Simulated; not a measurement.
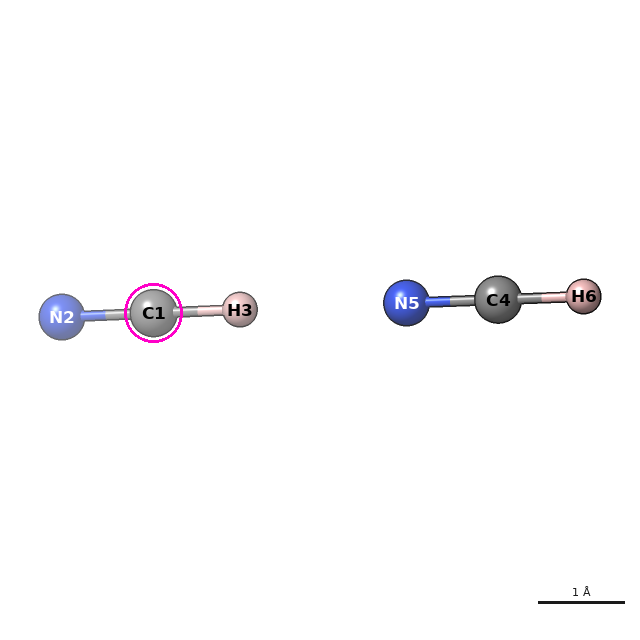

Orthographic view. Atoms fade into the background with distance from the viewer. The computed structure is the end point of a PBE-D4/def2-SVP optimisation. No frequency run is at hand to confirm it as a minimum.

Name the neighbours of the circled atom.

The circled atom is C1; it is bonded to N2, H3.

Which atom is farthest from the viewer?

N2, 1.3 Å behind the mean position.

Which two atoms are farthest apart in space?

N2 and H6, 6.64 Å.

Run time: the run behind this (6 atoms in its input) needed 13 s on 2 threads (processor not recorded). The program was a development build.
